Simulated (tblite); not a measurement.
**Molecular dynamics of C$_{7}$H$_{12}$ (part 1 of 2)**

The run: molecular dynamics of C$_{7}$H$_{12}$. Method and program: GFN2-xTB Langevin dynamics, gas phase (tblite 0.8.0).

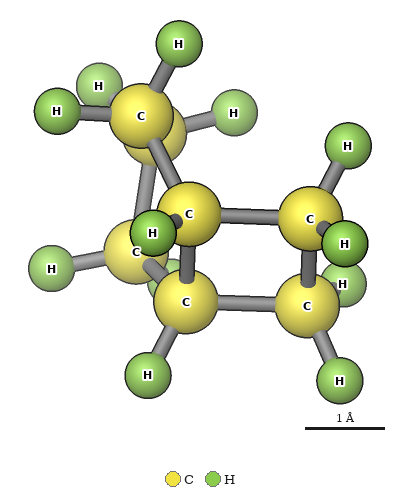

**Figure 1.** The input geometry (ball-and-stick view, seen at a tilt). Bond lengths as drawn: C–C 1.53 to 1.55 Å and C–H 1.09 Å.

## Input file
```
{"job": {"kind": "md", "xc": "GFN2-xTB", "basis": "xTB", "temperature": 300, "steps": 2000, "every": 50}, "charge": 0, "multiplicity": 1}
C     -1.495000     0.078519    -0.618156
C     -0.582837     1.305809    -0.659077
C      0.655035     0.883749     0.126318
C      1.606797    -0.075534    -0.610329
C      1.167614    -1.224953     0.309115
C      0.212606    -0.273130     1.051177
C     -1.272276    -0.497099     0.781513
H     -2.538633     0.331350    -0.800722
H     -1.182808    -0.644131    -1.372590
H     -1.068666     2.145073    -0.158057
H     -0.339636     1.610426    -1.676943
H      1.150384     1.728805     0.603020
H      2.659276     0.187632    -0.523020
H      1.369753    -0.217465    -1.663184
H      1.964869    -1.629138     0.930143
H      0.669816    -2.049573    -0.197560
H      0.427856    -0.159536     2.113040
H     -1.547354    -1.549646     0.848338
H     -1.866597     0.058093     1.509514
```

The first line tells a small driver script what to run in tblite; the rest is the geometry in Å.

Machine: 1 CPU thread, shared host.

Run as:
```bash
OMP_NUM_THREADS=1 python <driver script> task.json out
```

## The program's output
```
t/fs     T/K      E/eV
    0.0   243.7   -574.50126
   25.0   169.8   -574.18271
   50.0   229.4   -574.08292
   75.0   146.3   -574.01317
  100.0   194.9   -573.86331
  125.0   301.2   -574.00692
  150.0   290.2   -574.00553
  175.0   203.5   -573.84247
  200.0   278.8   -573.93354
  225.0   241.9   -573.89441
  250.0   218.8   -573.78527
  275.0   333.3   -574.03339
  300.0   284.1   -573.68700
  325.0   321.4   -573.69689
  350.0   266.0   -573.70603
  375.0   307.3   -573.90056
  400.0   229.1   -573.94099
  425.0   261.9   -573.89222
  450.0   312.5   -573.95403
  475.0   244.4   -573.63187
  500.0   290.5   -573.81697
  525.0   264.9   -573.76003
  550.0   322.0   -573.90251
  575.0   260.8   -573.72063
  600.0   357.0   -573.86654
  625.0   270.8   -573.62867
  650.0   332.9   -573.77617
  675.0   444.5   -573.94968
  700.0   390.5   -573.84440
  725.0   391.1   -573.84903
  750.0   346.3   -573.82756
  775.0   252.4   -573.73111
  800.0   291.4   -573.91639
  825.0   245.8   -573.84876
  850.0   240.6   -573.93299
  875.0   213.1   -573.99904
  900.0   210.4   -574.02160
  925.0   216.8   -573.99379
  950.0   206.1   -573.93669
  975.0   213.1   -574.04531
 1000.0   181.8   -573.96864
```

## Trajectory as extended XYZ (Å, eV, eV/Å), 25 of the 41 frames kept, from step=0 to step=40
```
19
Properties=species:S:1:pos:R:3:forces:R:3 step=0 time_fs=0.0 energy=-574.50126 temperature=243.7
C    -1.4950    0.0785   -0.6182   -0.0020  -0.0039   0.0016
C    -0.5828    1.3058   -0.6591   -0.0028  -0.0003   0.0000
C     0.6550    0.8837    0.1263    0.0053  -0.0002  -0.0018
C     1.6068   -0.0755   -0.6103    0.0000  -0.0021   0.0015
C     1.1676   -1.2250    0.3091   -0.0023  -0.0009  -0.0008
C     0.2126   -0.2731    1.0512    0.0054   0.0012   0.0003
C    -1.2723   -0.4971    0.7815    0.0042   0.0004   0.0050
H    -2.5386    0.3314   -0.8007   -0.0041  -0.0008  -0.0050
H    -1.1828   -0.6441   -1.3726    0.0067  -0.0012  -0.0008
H    -1.0687    2.1451   -0.1581   -0.0027   0.0017   0.0048
H    -0.3396    1.6104   -1.6769    0.0001   0.0002  -0.0017
H     1.1504    1.7288    0.6030    0.0022   0.0019  -0.0008
H     2.6593    0.1876   -0.5230   -0.0039  -0.0002  -0.0022
H     1.3698   -0.2175   -1.6632    0.0014   0.0001   0.0048
H     1.9649   -1.6291    0.9301   -0.0030   0.0032  -0.0029
H     0.6698   -2.0496   -0.1976    0.0003  -0.0006  -0.0015
H     0.4279   -0.1595    2.1130   -0.0008  -0.0033   0.0018
H    -1.5474   -1.5496    0.8483   -0.0022  -0.0015  -0.0027
H    -1.8666    0.0581    1.5095   -0.0018   0.0063   0.0003
19
Properties=species:S:1:pos:R:3:forces:R:3 step=2 time_fs=50.0 energy=-574.08292 temperature=229.4
C    -1.5445    0.0443   -0.5372    0.0444  -0.4736  -0.6635
C    -0.6592    1.2773   -0.5521    0.5386  -0.3554  -1.1106
C     0.5958    0.8617    0.1798    0.6726   0.2048   0.5817
C     1.5472   -0.1067   -0.5444   -0.0353   0.0791   0.0854
C     1.0549   -1.2827    0.3297   -0.6029   0.3699  -1.4787
C     0.1384   -0.2877    1.1240    1.2235  -0.8743  -0.4186
C    -1.3386   -0.4613    0.8788   -0.9479   1.5759   0.5677
H    -2.5375    0.3607   -0.8261   -0.5190  -0.2493   0.3171
H    -1.2659   -0.7699   -1.2521    0.1425   0.8303   0.3248
H    -1.1456    2.0685   -0.0046   -0.1952   0.3075   0.0993
H    -0.4555    1.6057   -1.5790    0.0159   0.1195   0.1982
H     1.1231    1.7477    0.5740   -0.2489  -0.4087   0.2267
H     2.6174    0.1246   -0.4464   -0.4012   0.0003   0.0307
H     1.3060   -0.2399   -1.5869    0.0962   0.0849  -0.4232
H     1.9189   -1.7813    0.7890   -0.9140  -0.1282   0.2271
H     0.4146   -1.9266   -0.3370    0.9110  -0.0141   1.0508
H     0.4444   -0.3249    2.1555   -0.1751   0.5634   0.4870
H    -1.7510   -1.4180    1.0372   -0.0852  -1.3240   0.1465
H    -1.9140    0.2177    1.5592    0.4803  -0.3080  -0.2483
19
Properties=species:S:1:pos:R:3:forces:R:3 step=3 time_fs=75.0 energy=-574.01317 temperature=146.3
C    -1.5928    0.0139   -0.4526    0.3143   1.8051   0.3190
C    -0.6504    1.2721   -0.5860   -0.4495  -1.3124  -0.0684
C     0.5653    0.8561    0.2131   -0.1636   0.7450   0.9273
C     1.4951   -0.0503   -0.5394   -1.6971  -2.2901  -0.6553
C     0.9661   -1.3177    0.2939   -0.3732   2.4249  -0.9568
C     0.1161   -0.2992    1.1339    0.9973  -0.6711  -0.1381
C    -1.3664   -0.4709    0.9639   -0.9263   0.2749   0.5423
H    -2.6092    0.2723   -0.6588   -0.7198   0.1606  -0.0625
H    -1.2874   -0.7133   -1.1541    0.3652  -0.7805  -0.7618
H    -1.0887    2.2186   -0.2779   -0.1570  -0.2421   0.2068
H    -0.3008    1.3499   -1.5938   -0.2512   0.4114  -0.8723
H     1.0539    1.7427    0.6232    0.0049  -0.1581   0.3973
H     2.5310    0.1035   -0.4271    1.0082   0.2551   0.0705
H     1.2022   -0.1523   -1.5892    0.4628   0.1454  -0.0354
H     1.8295   -1.7233    0.7554    0.1329  -0.9257   0.6792
H     0.3029   -2.0032   -0.2451    0.7304   0.0043   0.1233
H     0.4659   -0.2682    2.1475   -0.0415   0.1721   0.6302
H    -1.7536   -1.4920    1.1315    0.3852   0.3392  -0.0837
H    -1.9213    0.2010    1.6586    0.3778  -0.3583  -0.2617
19
Properties=species:S:1:pos:R:3:forces:R:3 step=5 time_fs=125.0 energy=-574.00692 temperature=301.2
C    -1.7017   -0.0940   -0.3833    1.1652  -0.1164  -0.5944
C    -0.7447    1.1030   -0.5718   -0.4202   0.3389  -0.8731
C     0.5835    0.6868    0.0828   -0.9032  -0.1158   0.8683
C     1.5660   -0.2635   -0.6034    1.2382  -0.4162   0.4844
C     1.0196   -1.4412    0.2384    0.1109  -0.3405  -0.7029
C     0.1883   -0.4660    1.0630    0.7165  -0.0027  -0.2625
C    -1.3074   -0.5736    1.0184   -1.1981  -0.3192   0.0855
H    -2.7320    0.2528   -0.5595    0.3517  -0.6144   0.3046
H    -1.3782   -0.8598   -1.1292   -0.7059   0.3674   0.4552
H    -1.2508    1.9645   -0.0526    0.9616  -0.5017  -0.5142
H    -0.6742    1.3059   -1.6785    0.1833   0.1699   1.1070
H     1.0571    1.4690    0.6587    0.1492   0.6166  -0.3914
H     2.6327   -0.0399   -0.2820   -1.1434  -0.0783  -0.6760
H     1.5176   -0.4297   -1.6831    0.0004   0.3568   0.2200
H     1.7682   -2.0220    0.8120   -0.5129   0.1518  -0.5070
H     0.3745   -2.0696   -0.3866    0.3697  -0.2643   0.3311
H     0.6706   -0.3798    2.0335   -0.5573   0.2049   0.3564
H    -1.7768   -1.5433    1.2781    0.5740   0.3029  -0.1627
H    -1.6772    0.1592    1.7167   -0.3794   0.2603   0.4717
19
Properties=species:S:1:pos:R:3:forces:R:3 step=7 time_fs=175.0 energy=-573.84247 temperature=203.5
C    -1.6398   -0.2348   -0.3869   -0.6360  -0.0923   0.5372
C    -0.6774    0.8882   -0.6522    0.2884   0.1718   2.0270
C     0.5925    0.4481    0.1021    1.6679   1.4596  -1.0782
C     1.3917   -0.5481   -0.7948   -0.2759   0.8369   0.7327
C     0.9787   -1.6912    0.1186   -2.4684   0.5043   0.7481
C     0.2377   -0.6331    1.0957    0.5199  -1.5241  -1.8846
C    -1.2618   -0.7572    1.0263   -0.7585  -0.3170  -0.4150
H    -2.6894    0.0652   -0.4218    0.0134   0.2612   0.1761
H    -1.5536   -0.9364   -1.1702    0.3302  -1.3466  -0.5853
H    -1.1059    1.7235   -0.1600   -0.2098   1.2656   0.7686
H    -0.5439    1.2136   -1.6456    0.3824  -0.2428  -1.2465
H     1.2147    1.2983    0.5377   -0.8023  -0.7349  -0.7068
H     2.4409   -0.4345   -0.7928    1.2916   0.4284   0.1820
H     1.0922   -0.4476   -1.8326   -0.3331  -0.7715  -0.0583
H     1.6589   -2.3586    0.6080    0.8170   0.1638  -0.0094
H     0.2102   -2.3200   -0.3242   -0.0333  -0.1858  -0.1868
H     0.7152   -0.5813    2.0425    0.0187   0.1144   0.8573
H    -1.5690   -1.8069    1.1344   -0.1281   0.3229   0.2084
H    -1.7848   -0.1237    1.7604    0.3159  -0.3138  -0.0664
19
Properties=species:S:1:pos:R:3:forces:R:3 step=8 time_fs=200.0 energy=-573.93354 temperature=278.8
C    -1.6970   -0.2249   -0.3124   -1.0464  -0.6558  -1.8624
C    -0.7144    0.8877   -0.6108    0.0603   0.8453   1.6191
C     0.6215    0.3504   -0.0330    0.4047   0.5753  -0.7474
C     1.4131   -0.7138   -0.8623    0.4893   0.5096   0.3085
C     0.9444   -1.7848    0.1138   -0.8672  -1.0471   1.0190
C     0.2035   -0.7306    0.9887    1.8051  -0.4474  -0.8822
C    -1.2778   -0.8151    1.0197   -1.1428   1.1422   0.3407
H    -2.7738    0.0492   -0.4233    0.6973   0.2108   0.6290
H    -1.5907   -0.9414   -1.1471    0.2346  -0.2663   0.4029
H    -1.0415    1.8271   -0.0798    0.5073  -0.7811   0.0402
H    -0.7006    1.2017   -1.6227    0.2762  -0.1821  -1.1314
H     1.3115    1.1716    0.2114   -0.4760  -0.1367   0.5278
H     2.5384   -0.5997   -0.8970   -1.1639   0.0943   0.3697
H     1.1093   -0.7221   -1.8925   -0.3768  -0.5401  -0.4176
H     1.6878   -2.3440    0.7076    0.2294   0.5092  -0.4848
H     0.2331   -2.5765   -0.1657    0.2218   0.3547  -0.7626
H     0.6908   -0.6999    1.9360    0.0358   0.3903   0.9248
H    -1.6801   -1.8225    1.1853    0.0956   0.4264   0.1818
H    -1.6312   -0.0544    1.7639    0.0158  -1.0015  -0.0752
19
Properties=species:S:1:pos:R:3:forces:R:3 step=10 time_fs=250.0 energy=-573.78527 temperature=218.8
C    -1.7540   -0.1822   -0.2629    1.3742  -0.2972  -0.2969
C    -0.6821    0.8993   -0.5493   -0.6723   0.2018  -1.5751
C     0.5542    0.2675   -0.0217    0.1877  -2.4237  -0.4053
C     1.2276   -0.8824   -0.8660   -2.4122   0.2796  -1.0581
C     1.0076   -1.9139    0.2259   -0.8805   1.9071   1.7685
C     0.2001   -0.7801    1.0603    2.0026  -1.3066  -0.5937
C    -1.2817   -0.9153    1.0303   -1.2630  -0.0436  -0.3564
H    -2.6922    0.2922   -0.1967   -1.2293   0.2060   0.2953
H    -1.7694   -0.8925   -1.0911   -0.0561  -0.0519   0.0769
H    -1.0149    1.8377   -0.0685    0.6046  -0.3734  -0.0072
H    -0.5036    1.1455   -1.6707   -0.6684  -0.4447   1.5825
H     1.2891    0.9136    0.2798    1.6875   1.8662   0.7570
H     2.1983   -0.6251   -1.1995    1.0827  -0.1587   0.0147
H     0.6400   -1.1494   -1.7708    0.2167   0.3025   0.3428
H     1.9090   -2.1679    0.7214    0.9698  -0.1835   0.5494
H     0.4409   -2.8219    0.1568   -0.3439  -0.1745  -0.9070
H     0.6972   -0.6110    2.0382   -0.7290  -0.0569  -0.3433
H    -1.6985   -1.9366    1.0537    0.5095   0.1520  -0.2011
H    -1.6802   -0.4624    1.9198   -0.3807   0.5998   0.3568
19
Properties=species:S:1:pos:R:3:forces:R:3 step=12 time_fs=300.0 energy=-573.68700 temperature=284.1
C    -1.6886   -0.3287   -0.2439   -0.7586   1.6205  -0.5277
C    -0.6669    0.8424   -0.4464   -0.2897  -1.9295   2.6019
C     0.6208    0.1786    0.0357    1.2378   1.6641   0.2780
C     1.2044   -0.9638   -0.7764    1.3651  -0.4852   0.5168
C     1.1923   -1.8562    0.5077    0.5333   0.2367  -0.1274
C     0.2501   -0.8177    1.1749    0.9468   0.1268  -1.3119
C    -1.2419   -1.0770    0.9920   -0.2773  -0.1109   1.5581
H    -2.7857    0.0511   -0.1091    1.8751  -0.7735  -0.7139
H    -1.4837   -0.8989   -1.1470   -1.0057  -0.4869   0.1130
H    -0.8950    1.5405    0.3293   -0.1931   1.1260   0.0536
H    -0.6091    1.2223   -1.4117   -0.1030   0.6946  -1.4160
H     1.4691    0.9974    0.2199   -1.7057  -1.5514   0.0860
H     2.2312   -0.7286   -1.1597   -0.9481  -0.4703  -0.0109
H     0.5468   -1.3517   -1.5385    0.1167   0.0041  -0.3077
H     2.2093   -1.9256    0.9966   -1.1081   0.1871  -0.4630
H     0.7964   -2.8716    0.4168    0.0486   0.1845  -0.1066
H     0.5666   -0.5688    2.1573   -0.0731   0.3043   0.9140
H    -1.3919   -2.1570    0.8388   -0.2788   0.3496   0.4131
H    -1.7878   -0.7116    1.9479    0.6179  -0.6904  -1.5495
19
Properties=species:S:1:pos:R:3:forces:R:3 step=13 time_fs=325.0 energy=-573.69689 temperature=321.4
C    -1.6598   -0.3879   -0.1762   -0.2274   0.8539  -1.4985
C    -0.6443    0.7554   -0.4039    0.2904  -1.1716   2.4472
C     0.6796    0.1455    0.1231   -0.1113   0.7091  -2.9177
C     1.2356   -1.0203   -0.7622   -0.2402  -0.3909   0.0188
C     1.2287   -1.9000    0.5501   -0.4249  -1.0418  -2.1002
C     0.2956   -0.8895    1.1316    0.7788   0.6707   2.2266
C    -1.2021   -1.1343    1.0560   -0.0493   0.5611   0.9126
H    -2.6732    0.0440   -0.0580    0.4040  -0.4811  -0.2418
H    -1.5685   -0.9227   -1.1498   -0.6520  -0.4721   1.0292
H    -0.9324    1.5126    0.3129    0.1452   0.8147  -0.3590
H    -0.5654    1.0247   -1.4111   -0.0947   0.8315  -1.1533
H     1.4686    0.9427    0.2205   -0.8176  -0.8739   0.6711
H     2.2249   -0.8409   -1.1728   -0.0227  -0.0582  -0.2050
H     0.5213   -1.3555   -1.5995    1.1222   0.3335   1.3662
H     2.1935   -2.0560    1.0298   -0.0730   0.4250  -0.0855
H     0.7780   -2.8916    0.4118    0.1219   0.0742  -0.0115
H     0.6070   -0.5644    2.1104   -0.1504  -0.1646   0.9457
H    -1.4667   -2.1851    1.0164    0.0280  -0.0990   0.1048
H    -1.6182   -0.6790    2.0075   -0.0270  -0.5206  -1.1497
19
Properties=species:S:1:pos:R:3:forces:R:3 step=15 time_fs=375.0 energy=-573.90056 temperature=307.3
C    -1.5317   -0.4580   -0.1248   -0.1817   0.9781  -1.5410
C    -0.5543    0.7223   -0.3586   -0.0765  -0.5211   0.8835
C     0.7520    0.0817    0.1118   -0.4055  -0.2086  -0.5862
C     1.3323   -1.0679   -0.7146    1.7844   0.5102   0.5852
C     1.0505   -2.0236    0.4134   -0.2566  -1.3043  -0.0429
C     0.3687   -0.9300    1.1957   -0.0033   0.3395   1.7800
C    -1.1560   -1.0116    1.2107   -0.1615  -1.3998   0.4987
H    -2.5261   -0.1051   -0.2898   -1.0588   0.3524   0.7324
H    -1.4411   -1.1232   -0.9810    0.5865  -0.6583   0.2455
H    -0.7712    1.5232    0.4123    0.0135  -0.4811  -1.2840
H    -0.5720    1.0402   -1.4168    0.0987   0.2028   0.7685
H     1.4944    0.7964    0.3139    0.8608   1.0498   0.6564
H     2.4149   -1.0270   -0.9325   -0.2427   0.3956   0.1782
H     0.8838   -1.1718   -1.6397   -1.2351  -0.6706  -1.6825
H     1.9220   -2.4097    0.9048    0.7124   0.0045   0.2016
H     0.4786   -2.9189    0.1657   -0.4363   0.1636  -0.0359
H     0.7899   -0.7338    2.2303   -0.4223  -0.2961  -0.9975
H    -1.5710   -2.0262    1.4703    0.6554   0.4730  -0.8141
H    -1.5572   -0.4477    2.0218   -0.2313   1.0703   0.4541
19
Properties=species:S:1:pos:R:3:forces:R:3 step=17 time_fs=425.0 energy=-573.89222 temperature=261.9
C    -1.5590   -0.3302   -0.0104   -1.2722   1.3168  -1.1719
C    -0.4454    0.6505   -0.4678    0.0238  -0.0172   0.5147
C     0.7956    0.0846    0.2013    1.9962   1.1284  -0.2660
C     1.4955   -1.0126   -0.6099   -0.1524  -0.4871  -1.5541
C     0.9111   -2.1077    0.2872    0.3321   0.3506   1.1258
C     0.4168   -0.9605    1.2395   -1.4866  -0.5611  -1.8814
C    -1.1015   -0.8987    1.3081   -0.1284   1.0169   1.8349
H    -2.5713    0.1982   -0.0925    1.1608  -0.5341   0.8470
H    -1.7001   -1.1459   -0.7125    0.4525  -0.1720  -0.2904
H    -0.5884    1.6977   -0.1827   -0.4138  -0.2352   0.6100
H    -0.2978    0.7542   -1.5353   -0.1426  -0.5984  -0.3913
H     1.5270    0.8958    0.5571   -0.9986  -0.8837  -0.4890
H     2.5682   -0.9869   -0.4705    0.2483   0.1184  -0.2291
H     1.2821   -1.1112   -1.7245    0.1162   0.3314   1.3075
H     1.7352   -2.6419    0.7892   -0.5810  -0.3954  -0.3755
H     0.1215   -2.7902   -0.1041    0.7659   0.6465   0.2760
H     0.8714   -0.9068    2.1795    0.7147  -0.0264   1.2267
H    -1.4471   -1.8876    1.5171   -0.6684  -0.6025  -0.0032
H    -1.3749   -0.2664    2.2129    0.0335  -0.3961  -1.0908
19
Properties=species:S:1:pos:R:3:forces:R:3 step=18 time_fs=450.0 energy=-573.95403 temperature=312.5
C    -1.6238   -0.1470    0.0174    0.5085   0.5527   1.0552
C    -0.3734    0.6227   -0.4921   -0.7672   0.6526  -2.0797
C     0.8354    0.1448    0.2272    0.6630  -1.4041   0.3066
C     1.6385   -0.9471   -0.5339   -1.8277  -0.7725  -0.7062
C     0.9342   -2.0276    0.3141    0.4646   1.0648   1.4054
C     0.3672   -0.9283    1.2629   -0.4785   0.4665  -0.8204
C    -1.1848   -0.7776    1.3784    1.3551   0.2647  -0.7728
H    -2.4335    0.5791    0.1497   -0.0299  -0.3393   0.0576
H    -1.9732   -0.9495   -0.6238    0.2235   0.1602  -0.3478
H    -0.4344    1.7272   -0.5102   -0.4709  -0.3449   0.9112
H    -0.2501    0.4839   -1.5932   -0.0990  -0.5142   0.4789
H     1.4487    0.9196    0.6369    0.3171   0.5837   0.1233
H     2.6845   -0.8699   -0.4592    1.1828  -0.0151   0.4646
H     1.4130   -1.1309   -1.6117    0.0196   0.6439   0.5868
H     1.5553   -2.7502    0.8238    0.2202  -0.2295  -0.0467
H     0.1226   -2.5013   -0.1668   -0.5702  -0.6052  -0.7349
H     0.8341   -0.8573    2.2448    0.0859  -0.1556  -0.1236
H    -1.6160   -1.7744    1.5216   -0.2262   0.5676   0.3662
H    -1.3025   -0.0475    2.1910   -0.5706  -0.5762  -0.1238
```

Time and hardware: the tblite run behind this (19 atoms in its input) took 34 s on one thread of AMD EPYC, with a peak memory of 0.18 GiB. The machine was shared, so the time is rough.
